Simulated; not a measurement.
# CoAg in the L11 ordering: lattice stability ahead of a resistivity run, part 2 of 3

The plan: relax CoAg in the L11 ordering, check its phonons, and, if the lattice is stable, compute its Eliashberg function and ρ(T).

DFT PBE, scalar-relativistic, plane waves, PAW.

So far. Step 2 (Relaxing cell and atoms): The largest force is now zero by symmetry and the largest stress component 0.029 GPa. The relaxed cell has a = 2.709, c = 13.759 Å (conventional setting).

The structure was built from a prototype and need not be the compound's stable phase.

## Step 3: Tight relaxation

No force is left; the cell is relaxed once more with another smearing and tight thresholds.

The input, input.yaml:

```yaml
crystal:
  lattice:
    - [3.9246900761, 2.0094604343, 2.0094604343]
    - [2.0094604343, 3.9246900761, 2.0094604343]
    - [2.0094604343, 2.0094604343, 3.9246900761]
  atoms:
    - { symbol: Ag, position: [0.0, 0.0, 0.0] }
    - { symbol: Co, position: [0.5, 0.5, 0.5], spin: 2.01 }
kpoints:
  mp_grid: { grid: [12, 12, 12] }
hamiltonian:
  xc: pbe
scf:
  occupations: { method: gaussian, width: 0.15 }
output:
  forces: true
  stress: true
  eigenvalues: true
  populations: true
  write_density: true
  write_potential: true
  elf: true
  volumetric_format: npy
magnetization:
  spin_polarized: true
relax:
  adjacent_minimum: "off"
  f_tol: 0.001
  max_steps: 60
  cell: { stress_tol: 0.01 }
```

Started as:

```sh
$ dft run input.yaml --threads 4 --pin off --max-ram 8192MiB --backend cpu --events-out ev --progress --plain --runs-dir out
```

Numbers of over 12 decimals in the logs are rounded to 6 here.

Log:

```text
[the first part of the log is left out]
  E_aug_tail   = 0.000390  (compensation charges beyond the density's cutoff)
  E_ewald      = -5522.734592
  E_smearing   = -0.021771  (= −TS)
  E_closure    = 0.000000  (closes the sum)
  Σ components = -12715.841827   (vs F -12715.841827, Δ=0.00e0)
[...]
--- Stress (GPa, compression-positive) ---
        0.006405      -0.000039      -0.000039
       -0.000039       0.006405      -0.000039
       -0.000039      -0.000039       0.006405
  P = ⅓ Tr σ = 0.0064 GPa (0.064 kbar)
--- Band table (eV; the first three rows and the last of 378) ---
[...]
--- Relaxed structure (3 steps of the walk, 3 accepted, 1 SCFs on fresh bases) ---
[...]
cell:  # Å, volume = 29.1319 Å³
    - [3.922765, 2.006882, 2.006882]
    - [2.006882, 3.922765, 2.006882]
    - [2.006882, 2.006882, 3.922765]
  atoms:
    - { symbol: Ag, position: [0, 0, 0] }
    - { symbol: Co, position: [0.500000, 0.500000, 0.500000] }
--- Löwdin populations: 2 sites ---
  site symbol       q [e]    m [muB]
     0     Ag     18.8083     0.0118
     1     Co     16.8022     1.7935
  spilling = 0.010819 (of n_electrons = 36.000000)
```

The job ended after 14 s (4 threads of AMD EPYC 9R14 (Zen 4), shared host; peak memory 0.59 GiB; 50 s of CPU time).

The steps of the relaxation:

| step | energy less that of the first step (eV) | largest force component (eV/Å) | pressure (GPa) | volume (Å³) |
| --- | --- | --- | --- | --- |
| 1 | 0.0000 | 0.0000 | 0.00 | 29.14 |
| 2 | 0.0000 | 0.0000 | 0.00 | 29.14 |
| 3 | 0.0000 | 0.0000 | 0.01 | 29.13 |
| 4 | 0.0000 | 0.0000 | 0.01 | 29.13 |

The log counts 1 steps on a newly chosen plane-wave basis, not all of them marked here; energy and pressure can jump at such steps.

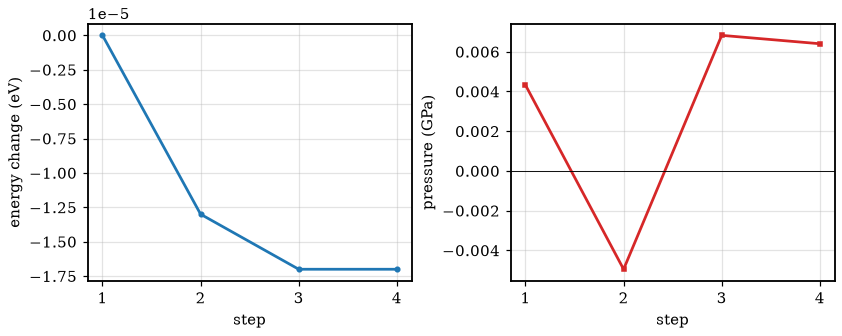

Energy and pressure along the relaxation.

| conventional cell, symmetrised | before | after | change |
| --- | --- | --- | --- |
| a (Å) | 2.709 | 2.709 | +0.0 % |
| b (Å) | 2.709 | 2.709 | +0.0 % |
| c (Å) | 13.759 | 13.746 | -0.1 % |
| volume (Å³/atom) | 14.57 | 14.57 | -0.0 % |

Final coordinates:

```xyz
2
Lattice="3.9228 2.0069 2.0069 2.0069 3.9228 2.0069 2.0069 2.0069 3.9228" Properties=species:S:1:pos:R:3 pbc="T T T"
Ag    0.0000    0.0000    0.0000
Co    3.9683    3.9683    3.9683
```

Numbers from this step:

```
magnetization          : 1.712 μB
absolute magnetization : 1.975 μB
site moments           : -0.009302, 1.820 μB
pressure               : 0.006405 GPa
```

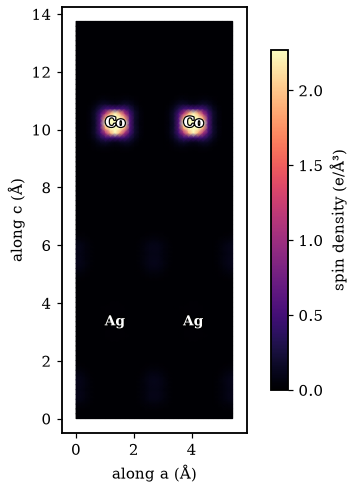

Spin density in the ac plane of the conventional cell at fractional y = 0.000, with atoms of Ag and Co within 0.2 Å of it. The map starts off the cell's origin, so that atoms lie inside it.

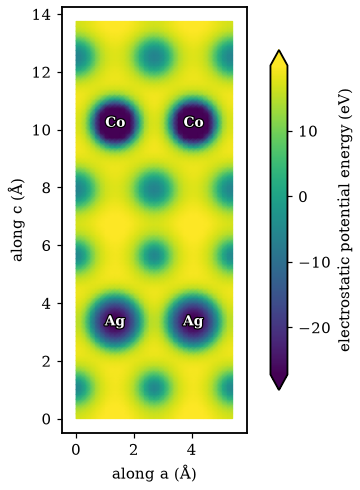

Electrostatic potential energy in the ac plane of the conventional cell at fractional y = 0.000, with atoms of Ag and Co within 0.2 Å of it. With pseudopotentials it is smooth inside the atoms' cores, unlike the true potential. The map starts off the cell's origin, so that atoms lie inside it.

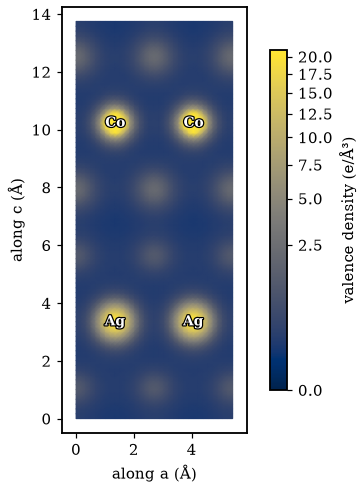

Valence density in the ac plane of the conventional cell at fractional y = 0.000, with atoms of Ag and Co within 0.2 Å of it. It is the smooth field of the valence electrons, not physical close to the nuclei. The map starts off the cell's origin, so that atoms lie inside it. The colour scale is stretched toward low values.

The largest force is now zero by symmetry and the largest stress component 0.0064 GPa, small enough for phonons.

## Step 4: Phonons by linear response: q 2×2×2, k 8×8×8

Before any scattering is computed, the phonons show whether the structure is a minimum.

The input, input.yaml:

```yaml
crystal:
  lattice:
    - [3.9227647411, 2.0068823847, 2.0068823847]
    - [2.0068823847, 3.9227647411, 2.0068823847]
    - [2.0068823847, 2.0068823847, 3.9227647411]
  atoms:
    - { symbol: Ag, position: [0.0, 0.0, 0.0] }
    - { symbol: Co, position: [0.5, 0.5, 0.5], spin: 2.0 }
kpoints:
  mp_grid: { grid: [8, 8, 8] }
hamiltonian:
  xc: pbe
scf:
  occupations: { method: gaussian, width: 0.15 }
output:
  eigenvalues: true
  populations: true
magnetization:
  spin_polarized: true
phonons:
  method: dfpt
  qmesh: [2, 2, 2]
  temperatures: { t_max: 1000, t_step: 50 }
  qpath:
    path:
      - [[0.0, 0.0, 0.0], [0.5, 0.5, 0.5], [0.8139086, 0.1860914, 0.5]]
      - [[0.5, -0.1860914, 0.1860914], [0.5, 0.0, 0.0], [0.0, 0.0, 0.0], [0.3430457, -0.3430457, 0.0]]
      - [[0.6569543, 0.0, 0.3430457], [0.5, 0.0, 0.5], [0.0, 0.0, 0.0]]
    npoints: 10
```

Log:

```text
[...]
Crystal: 2 atoms, lattice volume = 29.132 Å³
Basis set: ecut = 420 eV, 561 PW (Γ), exchange–correlation on 72×72×72 points (8 copies of the dense FFT grid, shifted against one another)
Bands: 23, of which v1, the nominal top of the filled ones, is band 18 counted from 1 (17 counted from 0)
Symmetry: 12 space group operations
[...]
k-points: 65 of 512
[...]
Starting moments: Σ|m| = 2 μB on 1 of 2 sites
[...]
SCF 1 converged in 13 iterations: F = -12715.830604 eV  dr2 = 1.55e-9
[...]
a single point of the input's cell can leave the moments in the input for a lower state (scf.lower_state_search): this run first made a single point of its cell. This run's own SCFs start from the density of the state that the single point found, with the moments in the input. The single point stayed on the moments in the input.
[...]
Stability of the state it starts from, as read at its close in the collinear treatment: not read negative (Ritz values of 1 − χ₀K, real part plus size of imaginary part, from 0.66 to 0.68, by its mixing steps under the symmetry group of the SCF that read it); its run was given moments
[...]
SCF iter   6: F=-12715.830604 eV  HF=-12715.830604 eV  |F-HF|=1.82e-12  |Δ(HF+E_count)|=  1.82e-12  Δρ=1.05e-7 (↑1.73e-8 ↓1.05e-7)  dr2=3.25e-12  dr2_m=7.31e-13  M=1.594 μB ∫|m|=1.931 μB  ethr=1.00e-12  ⟨swp⟩=3.0  Hψ=10635  notcnv=0
SCF 2 converged in 6 iterations: F = -12715.830604 eV  dr2 = 3.25e-12
[...]
SCF iter   4: F=-12715.830604 eV  HF=-12715.830604 eV  |F-HF|=1.82e-12  |Δ(HF+E_count)|=  1.82e-12  Δρ=3.83e-8 (↑3.83e-8 ↓2.11e-8)  dr2=6.66e-13  dr2_m=5.01e-14  M=1.594 μB ∫|m|=1.931 μB  ethr=1.00e-12  ⟨swp⟩=2.6  Hψ=6659  notcnv=0
SCF 3 converged in 4 iterations: F = -12715.830604 eV  dr2 = 6.66e-13
phonons: the bands overlap, so this run is a metal and interpolates without the dipole-dipole term. If the crystal is really an insulator or semiconductor, its LO-TO splitting is missing
NSCF: frozen V_eff on 65 k-points
WARN: eigensolver did not converge (σ=↓ k=22): 1 band(s) unlocked after 20 sweeps at ethr=1.01e-12 eV (storage-precision floor; scheduled 1.00e-12 eV) (lowest unlocked band 22, counted from 0; max residual 2.56e-6 eV among the unlocked bands, 2.56e-6 eV over every band; other slots of this pass that fall short are told together in one closing line; warning suppressed until the next SCF loop or pass starts)
[...]
DFPT response loops at q = (0, 0, 0) (fractional): preconditioner auto → Kerker (q_TF=auto, 2.826 Å⁻¹) (partly filled bands, converged f_vac=0.000); β = 1.00, the filter's whole step (`scf.mixing.beta` (0.30) is not read by the response loops under this deck's `scf.mixing.preconditioner`; to damp them name `kerker` or `kerker_dos`, under which they read `scf.mixing.beta`, and type it under 1.00, their step now; both keys bind the ground state too); Broyden in place of MSR1
[...]
SCF converged after 6 iterations
Magnetization: 1.5944 μB (18.7972 up, 17.2028 down)
Absolute magnetization: 1.9341 μB (∫|ρ↑−ρ↓|, with the PAW one-centre terms)
[...]
Per-site moments (μB) at R_I (Å): [(-0.027688, 1.117655), (1.742959, 1.117655)]
Free energy (F): -12715.830604 eV
[...]
Internal energy: -12715.805181 eV  (E = F + TS)
E sigma→0 (E₀):  -12715.817892 eV
Entropy (-TS):   -0.025424 eV (-12.712 meV/atom)
Fermi energy:    17.102307 eV
[...]
--- Band table (eV; the first three rows and the last of 130) ---
  k-point 0 ↑: bands = [... 14 lower, 14.1593, 15.0461, 15.0461, 15.5084, 15.5084, 16.3744, 20.9870, 34.0154, ... 1 higher]
  k-point 1 ↑: bands = [... 14 lower, 14.2937, 14.8500, 14.9579, 15.1861, 15.4604, 17.7136, 21.2144, 32.7643, ... 1 higher]
  k-point 2 ↑: bands = [... 14 lower, 14.2237, 14.5031, 15.0583, 15.3077, 15.5879, 19.4469, 22.3058, 27.9964, ... 1 higher]
  k-point 64 ↓: bands = [... 14 lower, 13.5510, 15.5650, 16.4991, 16.4991, 17.5809, 17.5809, 28.0192, 28.9956, ... 1 higher]
--- Phonons (Γ-DFPT): 2 representative perturbations + reference (Σ response iterations 6) ---
  ASR residual: 7.003e-5 → 0.000e0 eV/Å²; symmetrization residual: 3.917e-5 eV/Å²
  ASR residual per site (eV/Å²): 7.00e-5 4.75e-5
  Γ frequencies (cm⁻¹): 0.00 0.00 0.00 94.25 94.25 212.27
--- Phonons (arbitrary-q DFPT): 4 irreducible q on the 2×2×2 mesh ---
  q = [0.0000, 0.0000, 0.0000] (star 1, of the zone-centre solve; hermiticity 2.67e-5, symmetrization 7.95e-12): -0.00 0.00 0.00 94.25 94.25 212.27
  q = [0.0000, 0.0000, -0.5000] (star 3, 4 solved perturbations in 820 linear systems a pass and spin channel, the states on 260 of 512 k-point pairs; hermiticity 1.56e-6, symmetrization 4.98e-13): 76.62 99.79 100.13 135.60 182.62 244.36
[...]
q = [-0.5000, -0.5000, -0.5000] (star 1, 2 solved perturbations on 150 of 512 k-point pairs; hermiticity 9.85e-12, symmetrization 4.76e-12): 55.53 55.53 77.25 77.25 127.71 178.61
  sum rule: each row above includes the acoustic sum rule's correction from the zone centre's row sums; it moved no ω² by more than (0.51 cm⁻¹)²
  mesh force constants: q→R imaginary residual 1.04e-17; ASR residual 7.003e-5 → 0.000e0 eV/Å²; symmetrization residual 3.553e-15 eV/Å²
  interpolated dispersion: 73 rows × 6 modes
  density of states and harmonic sums: on the 26×26×26 q-mesh, interpolated from the force constants of a 2×2×2 supercell (no non-analytic term)
  largest difference from the sums on the solved wave vectors: F 1.52e-1 eV, S 2.06e-4 and C_V 5.41e-5 eV/K
  zero-point energy: 0.046726 eV/cell   skipped modes (ω ≤ 0): 200, of them read as no rigid motion or as one in doubt: 197 (1.220e-1 modes/cell left out, lowest -39.87 cm⁻¹)   left out of the sums: 2.04e-2 of the cell's modes: C_V's classical limit lies that fraction below 3 k_B per atom; for a crystal, a wire or a layer, F and S can be off by more, and a phonons.interpolated_qmesh denser along its periods is the remedy for the sampling
--- Löwdin populations: 2 sites ---
  site symbol       q [e]    m [muB]
     0     Ag     18.8028    -0.0135
     1     Co     16.8080     1.7165
  spilling = 0.010809 (of n_electrons = 36.000000)
```

It took 1.7 min on 4 threads; peak memory 1.4 GiB; 6.5 min of CPU time.

Numbers from this step:

| Item | Value |
| --- | --- |
| magnetization | 1.594 μB |
| absolute magnetization | 1.934 μB |
| site moments | -0.02769, 1.743 μB |
| share of imaginary modes in the plain interpolation between solved wavevectors | 0.0191 |
| highest frequency, solved or plainly interpolated | 249.3 cm⁻¹ |

Solved on the 2×2×2 mesh alone; all other wavevectors are interpolated. The phonon branches at the labelled points (cm⁻¹):

| point | branch 1 | branch 2 | branch 3 | branch 4 | branch 5 | branch 6 |
| --- | --- | --- | --- | --- | --- | --- |
| Γ | 0 | 0 | 0 | 94 | 94 | 212 |
| T | 56 | 56 | 77 | 77 | 128 | 179 |
| H2 | 14 | 84 | 129 | 177 | 201 | 222 |
| jump to H0 | 14 | 84 | 129 | 177 | 201 | 222 |
| L | 77 | 100 | 100 | 136 | 183 | 244 |
| Γ | 0 | 0 | 0 | 94 | 94 | 212 |
| S0 | 19 | 85 | 128 | 176 | 205 | 220 |
| jump to S2 | 19 | 85 | 128 | 176 | 205 | 220 |
| F | -40 | 59 | 134 | 140 | 183 | 249 |
| Γ | 0 | 0 | 0 | 94 | 94 | 212 |

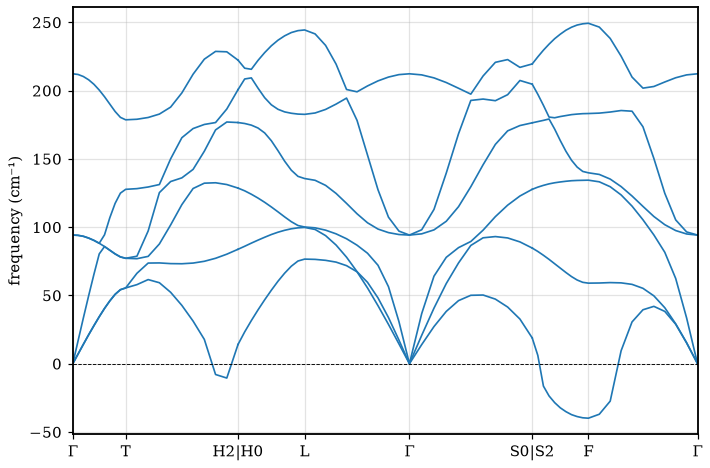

Phonon branches along the path.

Lowest modes at the softest wavevector of the mesh. The modes at q = (0.500, 0.500, 0.000) (shares of kinetic energy by element, %) (negative means imaginary):

| mode | frequency (cm⁻¹) | Ag % | Co % |
| --- | --- | --- | --- |
| 1 | -39.9 | 48 | 52 |
| 2 | 59.0 | 9 | 91 |
| 3 | 134.4 | 43 | 57 |
| 4 | 139.8 | 91 | 9 |
| 5 | 183.2 | 17 | 83 |
| 6 | 249.3 | 91 | 9 |

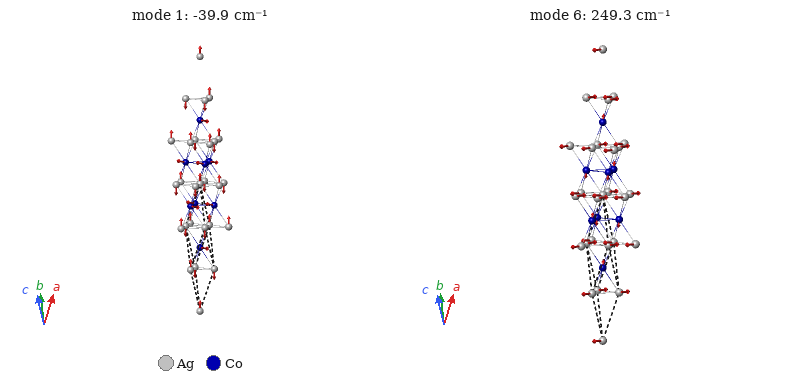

Displacement patterns of modes 1 and 6 at q = (0.500, 0.500, 0.000); arrows are exaggerated. Bonds to atoms that aren't drawn are left out. 2×2×2 cells are drawn. The axes are those of the cell as run, not the conventional ones. Some periodic images of atoms are drawn too.

Among the solved wavevectors the lowest mode, translations apart, is -39.9 cm⁻¹, imaginary.

(Continued in part 3 of 3.)

[Logs are printed without paths, hosts, clocks, repeated set-up lines and the standing remarks that a program may print on its own settings, such as how far it seeks lower states.]

[Hosts, paths, dates, database ids (printed as entryN), source tags and the programs' standing remarks are cut or masked in the printed files.]
